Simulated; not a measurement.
# Simulated STM of Ta2NOS MXene, 2 layers, AB, part 3 of 3

What would an STM show on Ta2NOS MXene, 2 layers, AB at several biases?

Plane-wave DFT, PBE-D4, built-in PAW (the session's first sound run).

So far. Step 2 (Relaxation): The lattice constant a goes from 3.155 to 3.197 Å. Step 3 (Band densities for the images): Over the biases and setpoints the corrugation runs from 0.045 to 0.42 Å.

## (5) A changed input: scf.initial_density.chi_scale = 0.0 and accuracy = "medium"

Level of this step: plane-wave DFT, PBE-D4, built-in PAW; Tersoff-Hamann images.

Another changed input: it repeats the earlier run that gave the images with scf.initial_density.chi_scale to 0.0 and accuracy to medium; its output block differs too.

File input.yaml:

```yaml
crystal:
  lattice:
    - [3.1974763605, 0.0, 0.0]
    - [-1.5987381802, 2.7690957562, 0.0]
    - [0.0, 0.0, 30.2888135217]
  atoms:
    - { symbol: S, position: [0.3333333333, 0.6666666667, 0.2806316594] }
    - { symbol: Ta, position: [0.6666666667, 0.3333333333, 0.3340557267] }
    - { symbol: "N", position: [0.0, 0.0, 0.3750076189] }
    - { symbol: Ta, position: [0.3333333333, 0.6666666667, 0.4115573063] }
    - { symbol: O, position: [0.6666666667, 0.3333333333, 0.4459555975] }
    - { symbol: S, position: [0.6666666667, 0.3333333333, 0.5539922227] }
    - { symbol: Ta, position: [0.0, 0.0, 0.6073857233] }
    - { symbol: "N", position: [0.3333333333, 0.6666666667, 0.6483435816] }
    - { symbol: Ta, position: [0.6666666667, 0.3333333333, 0.6849119222] }
    - { symbol: O, position: [0.0, 0.0, 0.7193683406] }
kpoints:
  mp_grid: { grid: [24, 24, 1] }
hamiltonian:
  xc: pbe
  dispersion: d4
scf:
  occupations: { method: fermi_dirac, width: 0.05 }
  convergence: { dr2_threshold: 1.0e-09 }
  n_extra_bands: 18
  initial_density: { chi_scale: 0.0 }
efield:
  axis: 3
  dipole_correction: true
  ramp_position: 0.97
  ramp_width: 0.06
output:
  band_densities: [{ e_range: [-2.0, 0] }, { e_range: [0, 2.0] }]
  write_potential: true
  write_density: true
  volumetric_format: npy
accuracy: medium
```

Launch:

```
dft run input.yaml --threads 4 --pin off --max-ram 6144MiB --backend cpu --events-out ev --progress --plain --runs-dir out
```

Numbers of over 12 decimals in the logs are rounded to 6 here.

The log of the run:

```text
[...]
Crystal: 10 atoms, lattice volume = 268.181 Å³
Basis set: ecut = 420 eV, 5297 PW (Γ)
Bands: 61, of which v1, the nominal top of the filled ones, is band 43 counted from 1 (42 counted from 0)
Symmetry: 6 space group operations
[...]
k-points: 61 of 576 (time reversal used)
[...]
SCF iter   1: F=—  HF=-43454.990374 eV  |F-HF|=—  |Δ(HF+E_count)|=         —  Δρ=9.32e-2  dr2=2.83e1  ethr=3.10e-3  p=-0.000 e·Å  D=-3.24e-4 V/Å  ΔV_dip=0.01 eV  dr2_dipole=3.39e-2  V_vac-E_F(+/−)=6.34/6.34 eV  ⟨swp⟩=8.0  Hψ=18159  notcnv=0  defer=193
[...]
SCF iter  11: F=-43447.504919 eV  HF=-43447.504919 eV  |F-HF|=3.20e-10  |Δ(HF+E_count)|=   2.29e-9  Δρ=4.78e-7  dr2=5.57e-10  ethr=1.16e-12  p=0.003 e·Å  D=1.94e-3 V/Å  ΔV_dip=-0.06 eV  dr2_dipole=1.01e-11  V_vac-E_F(+/−)=5.02/5.08 eV  ⟨swp⟩=14.8  Hψ=20764  notcnv=0
SCF 1 converged in 11 iterations: F = -43447.504919 eV  dr2 = 5.57e-10
[...]
SCF converged after 11 iterations
Free energy (F): -43447.504919 eV
[...]
Internal energy: -43447.484307 eV  (E = F + TS)
E sigma→0 (E₀):  -43447.494613 eV
Entropy (-TS):   -0.020613 eV (-2.061 meV/atom)
Fermi energy:    4.946840 eV
Dipole field:    D = 0.001942 V/Å  (p = 0.002878 e·Å, saw-weighted, corrected)
Work function:   Φ+ = 5.0242 eV   Φ− = 5.0830 eV
[...]
--- Band table (eV; the first three rows and the last of 61) ---
  k-point 0: bands = [... 39 lower, 3.2742, 3.7807, 3.7807, 3.7813, 3.7813, 4.3202, 4.3682, 5.8893, ... 14 higher]
  k-point 1: bands = [... 39 lower, 3.1548, 3.8445, 3.8484, 3.9273, 3.9325, 4.3769, 4.4282, 5.9049, ... 14 higher]
  k-point 2: bands = [... 39 lower, 2.9673, 3.7764, 3.7886, 4.1987, 4.2061, 4.5682, 4.6219, 5.9687, ... 14 higher]
  k-point 60: bands = [... 39 lower, 1.1369, 4.4996, 4.5094, 5.2367, 5.2378, 5.5010, 5.5046, 7.1590, ... 14 higher]
--- Band densities, each state counted as filled ---
  window                                       electrons  max residual (eV)  cut levels
  e_range: [-2, 0]                              5.486111             5.2e-6           0
  e_range: [0, 2]                              10.736111             4.1e-4           0
```

The job ended after 35 s (4 threads of Arm Neoverse V2, shared host; peak memory 1.4 GiB).

Numbers from this step:

* dipole along the normal: 0.002878 e·Å
* step between the vacuum levels: -0.05881 eV

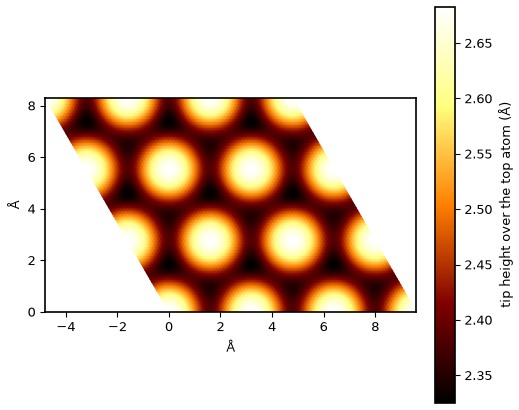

Tip height over the top atom over a1 and a2. Constant current at the density 4.176e-05 e/Å^3, sample bias -2 V. The cell is repeated, with its origin at the lower left corner.

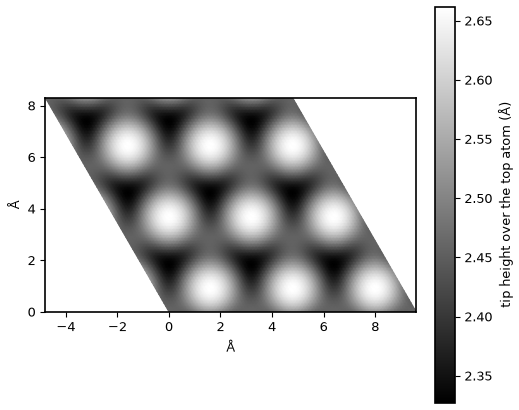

Tip height over the top atom over a1 and a2. Constant current at the density 1.002e-04 e/Å^3, sample bias +2 V. The cell is repeated, with its origin at the lower left corner.

```csv
quantity,this run,earlier run,difference
"work function, upper face (eV)",5.024,5.024,1.5e-5
"work function, lower face (eV)",5.083,5.083,5.5e-5
dipole along the normal (e·Å),0.002878,0.002876,2.0e-6
decay constant at -2 V (Å⁻¹),1.383,1.383,-6.4e-6
"corrugation at -2 V, setpoint from 2.5 Å (Å)",0.3618,0.3618,3.8e-6
decay constant at +2 V (Å⁻¹),1.105,1.105,-4.4e-5
"corrugation at +2 V, setpoint from 2.5 Å (Å)",0.3381,0.3381,-1.7e-5
```

Nothing in the table moves by 0.01 in its unit (for the dipole 0.5 % and 5e-5 e·Å). The run took 11 SCF cycles against 9.

## (6) Outcome

```json
{
  "work function": "5.02 eV",
  "filled states, sample bias -1.2 V, setpoint the mean density at 2.5 Å": "corrugation 0.38 Å, highest over O",
  "filled states, sample bias -1.2 V, setpoint the mean density at 4 Å": "corrugation 0.095 Å, highest over O",
  "filled states, sample bias -2 V, setpoint the mean density at 2.5 Å": "corrugation 0.36 Å, highest over O",
  "filled states, sample bias -2 V, setpoint the mean density at 4 Å": "corrugation 0.12 Å, highest over O",
  "filled states, sample bias -2.8 V, setpoint the mean density at 2.5 Å": "corrugation 0.37 Å, highest over O",
  "filled states, sample bias -2.8 V, setpoint the mean density at 4 Å": "corrugation 0.13 Å, highest over O",
  "empty states, sample bias +1.2 V, setpoint the mean density at 2.5 Å": "corrugation 0.42 Å, highest over Ta",
  "empty states, sample bias +1.2 V, setpoint the mean density at 4 Å": "corrugation 0.10 Å, highest over Ta",
  "empty states, sample bias +2 V, setpoint the mean density at 2.5 Å": "corrugation 0.34 Å, highest over Ta",
  "empty states, sample bias +2 V, setpoint the mean density at 4 Å": "corrugation 0.087 Å, highest over Ta",
  "empty states, sample bias +2.8 V, setpoint the mean density at 2.5 Å": "corrugation 0.28 Å, highest over Ta",
  "empty states, sample bias +2.8 V, setpoint the mean density at 4 Å": "corrugation 0.045 Å, highest over Ta"
}
```

What this shows: The bright spots lie over O in the filled states and over Ta in the empty states, with corrugations from 0.045 to 0.42 Å. Filled states show O and empty states show Ta: the contrast follows the local density of states, not the height of the atoms alone. Between 3 and 5 Å the density falls as exp(−2κz) with κ from 0.91 to 1.40 Å⁻¹, so the current drops by a factor of 6.2 to 17 per ångström. The Tersoff-Hamann model takes an s-wave tip and leaves out forces between tip and sample. Images nearer than 3 Å are at the edge of what it can describe. The first relaxation ran with spin and lost its moment, and the later runs have none; other magnetic states were not tried. Spin-orbit coupling is left out, which matters for the bands of elements this heavy. The MXene's terminations sit over the metal atoms of its far layer; the site over carbon or nitrogen, which some compounds prefer, was not run.

[Logs are printed without paths, hosts, clocks, repeated set-up lines and the standing remarks that a program may print on its own settings, such as how far it seeks lower states.]

[Hosts, paths, dates, database ids (printed as entryN), source tags and the programs' standing remarks are cut or masked in the printed files.]
